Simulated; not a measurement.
# Nudged elastic band of WPH₈Cl (part 1 of 2)

WPH₈Cl, computed with RKS PBE0-D4/def2-SVP.

The run did not end well. It belongs to a series of runs on one base structure; here: band between the two ends.

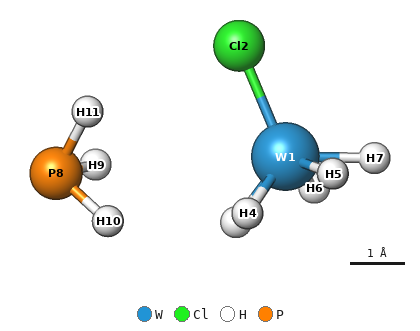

**Figure 1.** The input geometry (ball-and-stick view, seen on its broad side; atoms are numbered from 1 in the order of the input). Sticks mark near contacts.

### Input
```yaml
crystal:
  periodic: [false, false, false]
  atoms:
    - { symbol: W, position_ang: [-0.171814, -0.252154, 0.096864] }
    - { symbol: Cl, position_ang: [-0.263089, -0.332441, 2.334506] }
    - { symbol: H, position_ang: [1.337303, 0.003213, -0.583164] }
    - { symbol: H, position_ang: [0.070557, 1.258546, -0.584648] }
    - { symbol: H, position_ang: [-1.515304, 0.444043, -0.619482] }
    - { symbol: H, position_ang: [0.54214, -1.590798, -0.611547] }
    - { symbol: H, position_ang: [-1.226403, -1.318826, -0.64574] }
    - { symbol: P, position_ang: [2.761676, 2.485983, 1.662633] }
    - { symbol: H, position_ang: [2.904617, 1.071689, 1.528676] }
    - { symbol: H, position_ang: [2.064474, 2.614127, 0.421943] }
    - { symbol: H, position_ang: [1.557942, 2.376218, 2.42446] }
basis:
  gaussian: { orbitals: def2-SVP }
hamiltonian:
  xc: pbe0
  dispersion: d4
neb:
  order_check: false
  images: 9
  f_tol: 0.05
  max_iterations: 60
  final_atoms:
    - { symbol: W, position_ang: [0.33341685, 0.06806715, -0.56163581] }
    - { symbol: Cl, position_ang: [-0.13273065, 0.64504212, 3.62599107] }
    - { symbol: H, position_ang: [1.50674676, -0.70419364, 0.34536832] }
    - { symbol: H, position_ang: [-0.26104738, 1.58116034, -0.1707051] }
    - { symbol: H, position_ang: [-1.18180043, 0.14177695, 0.14850613] }
    - { symbol: H, position_ang: [-0.16515828, -1.1734648, 0.4462796] }
    - { symbol: H, position_ang: [0.41108031, -0.25870129, -2.26988111] }
    - { symbol: P, position_ang: [1.82852923, 1.47433667, 0.54174539] }
    - { symbol: H, position_ang: [3.20469066, 1.12406657, 0.52918235] }
    - { symbol: H, position_ang: [1.88007763, 2.83586529, 0.14129952] }
    - { symbol: H, position_ang: [0.63829431, 1.02564464, 2.64835065] }
  initial_path:
    images:
      - { positions_ang: [[-0.171814, -0.252154, 0.096864], [-0.263089, -0.332441, 2.334506], [1.337303, 0.003213, -0.583164], [0.070557, 1.258546, -0.584648], [-1.515304, 0.444043, -0.619482], [0.54214, -1.590798, -0.611547], [-1.226403, -1.318826, -0.64574], [2.761676, 2.485983, 1.662633], [2.904617, 1.071689, 1.528676], [2.064474, 2.614127, 0.421943], [1.557942, 2.376218, 2.42446]] }
      - { positions_ang: [[-0.13656855, -0.20592849, 0.08159881], [-0.20707056, -0.2551787, 2.41950185], [1.41470141, 0.00203138, -0.46410498], [0.05361743, 1.34648343, -0.47299642], [-1.5553369, 0.34736284, -0.4897966], [0.43830548, -1.6206956, -0.47574436], [-0.98182038, -1.06866921, -0.85635222], [2.56708574, 2.36814133, 1.49495154], [2.8889035, 1.11564533, 1.53928003], [2.1207799, 2.59799074, 0.27431915], [1.45950193, 2.13241696, 2.3738442]] }
      - { positions_ang: [[-0.10132309, -0.15970298, 0.06633361], [-0.15105212, -0.17791639, 2.50449771], [1.49209981, 0.00084976, -0.34504596], [0.03667787, 1.43442085, -0.36134484], [-1.5953698, 0.25068268, -0.36011121], [0.33447095, -1.65059321, -0.33994173], [-0.73723776, -0.81851242, -1.06696444], [2.37249548, 2.25029965, 1.32727009], [2.87319, 1.15960166, 1.54988407], [2.1770858, 2.58185449, 0.1266953], [1.36106185, 1.88861591, 2.3232284]] }
      - { positions_ang: [[-0.06607764, -0.11347747, 0.05106842], [-0.09503368, -0.10065409, 2.58949356], [1.56949822, -0.00033186, -0.22598694], [0.0197383, 1.52235828, -0.24969327], [-1.6354027, 0.15400252, -0.23042581], [0.23063643, -1.68049081, -0.20413909], [-0.49265514, -0.56835563, -1.27757666], [2.17790521, 2.13245798, 1.15958863], [2.85747651, 1.20355799, 1.5604881], [2.2333917, 2.56571823, -0.02092855], [1.26262178, 1.64481487, 2.27261261]] }
      - { positions_ang: [[-0.03083218, -0.06725196, 0.03580323], [-0.03901524, -0.02339179, 2.67448941], [1.64689663, -0.00151348, -0.10692792], [0.00279873, 1.6102957, -0.13804169], [-1.67543559, 0.05732236, -0.10074042], [0.1268019, -1.71038842, -0.06833645], [-0.24807252, -0.31819885, -1.48818888], [1.98331495, 2.01461631, 0.99190718], [2.84176301, 1.24751432, 1.57109213], [2.2896976, 2.54958197, -0.1685524], [1.1641817, 1.40101382, 2.22199681]] }
      - { positions_ang: [[0.00441327, -0.02102645, 0.02053804], [0.01700321, 0.05387051, 2.75948527], [1.72429504, -0.0026951, 0.0121311], [-0.01414084, 1.69823313, -0.02639011], [-1.71546849, -0.0393578, 0.02894498], [0.02296738, -1.74028602, 0.06746619], [-0.0034899, -0.06804206, -1.6988011], [1.78872469, 1.89677464, 0.82422572], [2.82604951, 1.29147065, 1.58169617], [2.3460035, 2.53344572, -0.31617625], [1.06574163, 1.15721278, 2.17138101]] }
      - { positions_ang: [[0.07021399, -0.00320773, -0.09589673], [-0.01294357, 0.17210484, 2.93278643], [1.68078538, -0.14299481, 0.07877854], [-0.06352215, 1.67481857, -0.05525311], [-1.60873488, -0.00313085, 0.05285721], [-0.01465775, -1.62692178, 0.14322887], [0.07942414, -0.1061739, -1.8130171], [1.7966856, 1.81228704, 0.76772966], [2.90177774, 1.25798983, 1.3711934], [2.25281833, 2.59392963, -0.2246811], [0.98025217, 1.13089915, 2.26677494]] }
      - { positions_ang: [[0.1360147, 0.01461099, -0.2123315], [-0.04289034, 0.29033916, 3.10608759], [1.63727573, -0.28329451, 0.14542599], [-0.11290345, 1.65140401, -0.08411611], [-1.50200127, 0.0330961, 0.07676944], [-0.05228289, -1.51355754, 0.21899155], [0.16233819, -0.14430575, -1.92723311], [1.80464651, 1.72779945, 0.71123359], [2.97750597, 1.22450902, 1.16069064], [2.15963315, 2.65441355, -0.13318594], [0.8947627, 1.10458552, 2.36216887]] }
      - { positions_ang: [[0.20181542, 0.03242971, -0.32876627], [-0.07283711, 0.40857348, 3.27938875], [1.59376607, -0.42359422, 0.21207343], [-0.16228476, 1.62798945, -0.1129791], [-1.39526766, 0.06932305, 0.10068167], [-0.08990802, -1.40019329, 0.29475424], [0.24525223, -0.1824376, -2.04144911], [1.81260741, 1.64331185, 0.65473752], [3.0532342, 1.1910282, 0.95018788], [2.06644798, 2.71489746, -0.04169079], [0.80927324, 1.0782719, 2.45756279]] }
      - { positions_ang: [[0.26761613, 0.05024843, -0.44520104], [-0.10278388, 0.5268078, 3.45268991], [1.55025641, -0.56389393, 0.27872088], [-0.21166607, 1.6045749, -0.1418421], [-1.28853405, 0.10555, 0.1245939], [-0.12753315, -1.28682905, 0.37051692], [0.32816627, -0.22056945, -2.15566511], [1.82056832, 1.55882426, 0.59824146], [3.12896243, 1.15754739, 0.73968511], [1.9732628, 2.77538138, 0.04980436], [0.72378378, 1.05195827, 2.55295672]] }
      - { positions_ang: [[0.33341685, 0.06806715, -0.56163581], [-0.13273065, 0.64504212, 3.62599107], [1.50674676, -0.70419364, 0.34536832], [-0.26104738, 1.58116034, -0.1707051], [-1.18180043, 0.14177695, 0.14850613], [-0.16515828, -1.1734648, 0.4462796], [0.41108031, -0.25870129, -2.26988111], [1.82852923, 1.47433667, 0.54174539], [3.20469066, 1.12406657, 0.52918235], [1.88007763, 2.83586529, 0.14129952], [0.63829431, 1.02564464, 2.64835065]] }
```

Launch command:
```bash
dft run input.yaml --threads 2 --pin off --max-ram 3072MiB --backend cpu --events-out ev --progress --plain --runs-dir out
```

### Output
```
Engine: dft, x86_64-unknown-linux-gnu
Functional definition: PBE0
  parameter a = 0.25
  parameter kappa = 0.804
  parameter beta = 0.06672455060314922
  exchange = (1 - a)*pbe_x(kappa = kappa, mu = beta*pi^2/3) + a*exact_x
  correlation = pbe_c(beta = beta)
1146 factors; integrals over basis functions are off by at most 5.8e-4 eV
mean field evaluation 1: about -23749.8904 eV, gradient 1.9e1 eV
mean field evaluation 2: about -23750.1524 eV, gradient 1.8e1 eV
mean field evaluation 4: about -23750.9558 eV, gradient 3.3e0 eV
mean field evaluation 8: about -23751.0204 eV, gradient 1.2e-1 eV
mean field evaluation 16: about -23751.0205 eV, gradient 1.2e-5 eV
mean field -23751.02046464 eV, -872.8339030557 hartree, gradient 1.2e-5 eV, S^2 0.000000; 0 other end points of the search recorded, 0 dependent functions left out
the calculation of the forces begins
reference -23751.02050658 eV, -872.8339045969 hartree; 27, 27 occupied and 81, 81 virtual orbitals, 1146 factors
1148 factors; integrals over basis functions are off by at most 8.1e-4 eV
mean field evaluation 32: about -23749.7548 eV, gradient 3.6e-5 eV
mean field -23749.75483851 eV, -872.7873921532 hartree, gradient 3.7e-5 eV, S^2 0.000000; 0 other end points of the search recorded, 0 dependent functions left out
[... from here on the field's lines of each further geometry are left out, up to the last ...]
NEB iter   1: max|band force component| = 1.504e1 eV/Å  barrier→ = 7.5387 eV  barrier← = 6.2921 eV  Δτ_max = 0.2000 Å  (413 SCF iters)
NEB iter   2: max|band force component| = 6.153e0 eV/Å  barrier→ = 4.8705 eV  barrier← = 3.6239 eV  Δτ_max = 0.2000 Å  (369 SCF iters)
NEB iter   3: max|band force component| = 2.844e0 eV/Å  barrier→ = 4.3417 eV  barrier← = 3.0951 eV  Δτ_max = 0.2000 Å  (344 SCF iters)
NEB iter   4: max|band force component| = 1.946e0 eV/Å  barrier→ = 3.5368 eV  barrier← = 2.2902 eV  Δτ_max = 0.2000 Å  (341 SCF iters)
NEB iter   5: max|band force component| = 1.533e0 eV/Å  barrier→ = 2.7380 eV  barrier← = 1.4914 eV  Δτ_max = 0.2000 Å  (319 SCF iters)
NEB iter   6: max|band force component| = 2.121e0 eV/Å  barrier→ = 3.0450 eV  barrier← = 1.7984 eV  Δτ_max = 0.1003 Å  (321 SCF iters)
NEB iter   7: max|band force component| = 1.299e0 eV/Å  barrier→ = 3.0104 eV  barrier← = 1.7638 eV  Δτ_max = 0.1002 Å  (298 SCF iters)
NEB iter   8: max|band force component| = 1.285e0 eV/Å  barrier→ = 2.9459 eV  barrier← = 1.6993 eV  Δτ_max = 0.1005 Å  (296 SCF iters)
NEB iter   9: max|band force component| = 1.184e0 eV/Å  barrier→ = 2.6277 eV  barrier← = 1.3811 eV  Δτ_max = 0.1032 Å  (296 SCF iters)
NEB iter  10: max|band force component| = 1.151e0 eV/Å  barrier→ = 2.2870 eV  barrier← = 1.0404 eV  Δτ_max = 0.2000 Å  (293 SCF iters)
NEB iter  11: max|band force component| = 1.094e0 eV/Å  barrier→ = 1.9840 eV  barrier← = 0.7374 eV  Δτ_max = 0.2000 Å  (304 SCF iters)
NEB iter  12: max|band force component| = 1.149e0 eV/Å  barrier→ = 1.7198 eV  barrier← = 0.4732 eV  Δτ_max = 0.0999 Å  (303 SCF iters)
NEB iter  13: max|band force component| = 4.780e-1 eV/Å  barrier→ = 1.5961 eV  barrier← = 0.3495 eV  CI = image 7  Δτ_max = 0.1984 Å  (298 SCF iters)
NEB iter  14: max|band force component| = 5.744e-1 eV/Å  barrier→ = 1.5266 eV  barrier← = 0.2801 eV  CI = image 7  Δτ_max = 0.1957 Å  (304 SCF iters)
NEB iter  15: max|band force component| = 4.081e-1 eV/Å  barrier→ = 1.5129 eV  barrier← = 0.2663 eV  CI = image 7  Δτ_max = 0.1980 Å  (297 SCF iters)
NEB iter  16: max|band force component| = 2.676e-1 eV/Å  barrier→ = 1.4858 eV  barrier← = 0.2392 eV  CI = image 7  Δτ_max = 0.2000 Å  (296 SCF iters)
NEB iter  17: max|band force component| = 3.503e-1 eV/Å  barrier→ = 1.4887 eV  barrier← = 0.2421 eV  CI = image 9  Δτ_max = 0.1013 Å  (298 SCF iters)
NEB iter  18: max|band force component| = 6.010e-1 eV/Å  barrier→ = 1.5078 eV  barrier← = 0.2612 eV  CI = image 9  Δτ_max = 0.0503 Å  (294 SCF iters)
NEB iter  19: max|band force component| = 9.145e-1 eV/Å  barrier→ = 1.5182 eV  barrier← = 0.2716 eV  CI = image 9  Δτ_max = 0.0502 Å  (298 SCF iters)
NEB iter  20: max|band force component| = 1.146e0 eV/Å  barrier→ = 1.5185 eV  barrier← = 0.2719 eV  CI = image 9  Δτ_max = 0.1007 Å  (303 SCF iters)
NEB iter  21: max|band force component| = 1.117e0 eV/Å  barrier→ = 1.5315 eV  barrier← = 0.2850 eV  CI = image 9  Δτ_max = 0.1008 Å  (297 SCF iters)
NEB iter  22: max|band force component| = 8.787e-1 eV/Å  barrier→ = 1.5510 eV  barrier← = 0.3044 eV  CI = image 9  Δτ_max = 0.1020 Å  (295 SCF iters)
NEB iter  23: max|band force component| = 8.700e-1 eV/Å  barrier→ = 1.5449 eV  barrier← = 0.2983 eV  CI = image 9  Δτ_max = 0.1016 Å  (298 SCF iters)
NEB iter  24: max|band force component| = 9.604e-1 eV/Å  barrier→ = 1.5429 eV  barrier← = 0.2963 eV  CI = image 9  Δτ_max = 0.2000 Å  (301 SCF iters)
NEB iter  25: max|band force component| = 1.163e0 eV/Å  barrier→ = 1.5423 eV  barrier← = 0.2957 eV  CI = image 9  Δτ_max = 0.0998 Å  (304 SCF iters)
NEB iter  26: max|band force component| = 9.733e-1 eV/Å  barrier→ = 1.5421 eV  barrier← = 0.2955 eV  CI = image 9  Δτ_max = 0.1001 Å  (292 SCF iters)
NEB iter  27: max|band force component| = 4.055e-1 eV/Å  barrier→ = 1.5420 eV  barrier← = 0.2954 eV  CI = image 9  Δτ_max = 0.2000 Å  (292 SCF iters)
NEB iter  28: max|band force component| = 8.119e-1 eV/Å  barrier→ = 1.5420 eV  barrier← = 0.2954 eV  CI = image 9  Δτ_max = 0.1005 Å  (296 SCF iters)
NEB iter  29: max|band force component| = 1.648e-1 eV/Å  barrier→ = 1.5420 eV  barrier← = 0.2954 eV  CI = image 9  Δτ_max = 0.2000 Å  (284 SCF iters)
NEB iter  30: max|band force component| = 7.617e-1 eV/Å  barrier→ = 1.5419 eV  barrier← = 0.2954 eV  CI = image 9  Δτ_max = 0.1006 Å  (293 SCF iters)
NEB iter  31: max|band force component| = 1.173e0 eV/Å  barrier→ = 1.5419 eV  barrier← = 0.2954 eV  CI = image 9  Δτ_max = 0.1004 Å  (289 SCF iters)
NEB iter  32: max|band force component| = 1.279e0 eV/Å  barrier→ = 1.5419 eV  barrier← = 0.2954 eV  CI = image 9  Δτ_max = 0.2000 Å  (289 SCF iters)
NEB iter  33: max|band force component| = 1.216e0 eV/Å  barrier→ = 1.5419 eV  barrier← = 0.2954 eV  CI = image 9  Δτ_max = 0.2000 Å  (295 SCF iters)
NEB iter  34: max|band force component| = 1.387e0 eV/Å  barrier→ = 1.5419 eV  barrier← = 0.2954 eV  CI = image 9  Δτ_max = 0.1009 Å  (291 SCF iters)
NEB iter  35: max|band force component| = 1.203e0 eV/Å  barrier→ = 1.5419 eV  barrier← = 0.2954 eV  CI = image 9  Δτ_max = 0.0996 Å  (286 SCF iters)
NEB iter  36: max|band force component| = 1.321e0 eV/Å  barrier→ = 1.5419 eV  barrier← = 0.2954 eV  CI = image 9  Δτ_max = 0.1996 Å  (280 SCF iters)
NEB iter  37: max|band force component| = 1.335e0 eV/Å  barrier→ = 1.5419 eV  barrier← = 0.2954 eV  CI = image 9  Δτ_max = 0.2000 Å  (289 SCF iters)
NEB iter  38: max|band force component| = 1.190e0 eV/Å  barrier→ = 1.5419 eV  barrier← = 0.2954 eV  CI = image 9  Δτ_max = 0.2000 Å  (277 SCF iters)
NEB iter  39: max|band force component| = 1.151e0 eV/Å  barrier→ = 1.5419 eV  barrier← = 0.2954 eV  CI = image 9  Δτ_max = 0.2000 Å  (291 SCF iters)
NEB iter  40: max|band force component| = 7.250e-1 eV/Å  barrier→ = 1.5419 eV  barrier← = 0.2954 eV  CI = image 9  Δτ_max = 0.2000 Å  (289 SCF iters)
NEB iter  41: max|band force component| = 1.066e0 eV/Å  barrier→ = 1.5419 eV  barrier← = 0.2954 eV  CI = image 9  Δτ_max = 0.1002 Å  (275 SCF iters)
NEB iter  42: max|band force component| = 1.004e0 eV/Å  barrier→ = 1.5419 eV  barrier← = 0.2954 eV  CI = image 9  Δτ_max = 0.1992 Å  (277 SCF iters)
NEB iter  43: max|band force component| = 6.297e-1 eV/Å  barrier→ = 1.5419 eV  barrier← = 0.2954 eV  CI = image 9  Δτ_max = 0.2000 Å  (298 SCF iters)
NEB iter  44: max|band force component| = 1.184e0 eV/Å  barrier→ = 1.5419 eV  barrier← = 0.2954 eV  CI = image 9  Δτ_max = 0.1030 Å  (281 SCF iters)
NEB iter  45: max|band force component| = 9.006e-1 eV/Å  barrier→ = 1.5419 eV  barrier← = 0.2954 eV  CI = image 9  Δτ_max = 0.1029 Å  (284 SCF iters)
NEB iter  46: max|band force component| = 6.633e-1 eV/Å  barrier→ = 1.5419 eV  barrier← = 0.2954 eV  CI = image 9  Δτ_max = 0.1031 Å  (276 SCF iters)
NEB iter  47: max|band force component| = 1.015e0 eV/Å  barrier→ = 1.5419 eV  barrier← = 0.2954 eV  CI = image 9  Δτ_max = 0.0502 Å  (277 SCF iters)
NEB iter  48: max|band force component| = 6.350e-1 eV/Å  barrier→ = 1.5419 eV  barrier← = 0.2954 eV  CI = image 9  Δτ_max = 0.0503 Å  (277 SCF iters)
NEB iter  49: max|band force component| = 4.028e-1 eV/Å  barrier→ = 1.5419 eV  barrier← = 0.2954 eV  CI = image 9  Δτ_max = 0.1022 Å  (278 SCF iters)
NEB iter  50: max|band force component| = 5.797e-1 eV/Å  barrier→ = 1.5419 eV  barrier← = 0.2954 eV  CI = image 9  Δτ_max = 0.1016 Å  (277 SCF iters)
NEB iter  51: max|band force component| = 7.919e-1 eV/Å  barrier→ = 1.5419 eV  barrier← = 0.2954 eV  CI = image 9  Δτ_max = 0.1017 Å  (276 SCF iters)
NEB iter  52: max|band force component| = 9.985e-1 eV/Å  barrier→ = 1.5419 eV  barrier← = 0.2954 eV  CI = image 9  Δτ_max = 0.2000 Å  (276 SCF iters)
NEB iter  53: max|band force component| = 1.512e0 eV/Å  barrier→ = 1.5419 eV  barrier← = 0.2954 eV  CI = image 9  Δτ_max = 0.2000 Å  (280 SCF iters)
NEB iter  54: max|band force component| = 1.590e0 eV/Å  barrier→ = 1.5419 eV  barrier← = 0.2954 eV  CI = image 9  Δτ_max = 0.2000 Å  (282 SCF iters)
NEB iter  55: max|band force component| = 1.283e0 eV/Å  barrier→ = 1.8197 eV  barrier← = 0.5731 eV  CI = image 4  Δτ_max = 0.2000 Å  (285 SCF iters)
NEB iter  56: max|band force component| = 2.367e0 eV/Å  barrier→ = 1.5409 eV  barrier← = 0.2944 eV  CI = image 9  Δτ_max = 0.1978 Å  (290 SCF iters)
NEB iter  57: max|band force component| = 1.547e0 eV/Å  barrier→ = 1.6704 eV  barrier← = 0.4238 eV  CI = image 4  Δτ_max = 0.2000 Å  (300 SCF iters)
NEB iter  58: max|band force component| = 2.408e0 eV/Å  barrier→ = 1.4858 eV  barrier← = 0.2392 eV  CI = image 9  Δτ_max = 0.2000 Å  (297 SCF iters)
NEB iter  59: max|band force component| = 2.198e0 eV/Å  barrier→ = 1.4896 eV  barrier← = 0.2430 eV  CI = image 9  Δτ_max = 0.1973 Å  (302 SCF iters)
the calculation of the forces begins
reference -23749.93851760 eV, -872.7941422354 hartree; 27, 27 occupied and 81, 81 virtual orbitals, 1146 factors
these checks for a lower state are left out or cut short: starts, cluster_reference, orbital_swaps, neighbouring_geometries, increment
1147 factors; integrals over basis functions are off by at most 1.0e-3 eV
mean field evaluation 3936: about -23749.3675 eV, gradient 4.4e-1 eV
mean field -23749.41562915 eV, -872.7749264393 hartree, gradient 1.7e-5 eV, S^2 0.000000; 0 other end points of the search recorded, 0 dependent functions left out
the calculation of the forces begins
reference -23749.41567411 eV, -872.7749280914 hartree; 27, 27 occupied and 81, 81 virtual orbitals, 1147 factors
NEB iter  60: max|band force component| = 2.681e0 eV/Å  barrier→ = 1.5588 eV  barrier← = 0.3122 eV  CI = image 9  Δτ_max = 0.2000 Å  (302 SCF iters)
```

Timing: a run of the PBE0-D4/def2-SVP path search behind this (11 atoms in its input) lasted 18 min of wall time on 2 threads of Intel Xeon Platinum 8259CL (Skylake/Cascade Lake), with a peak memory of 0.29 GiB. The host was shared, so the time is rough. The program was a development build.
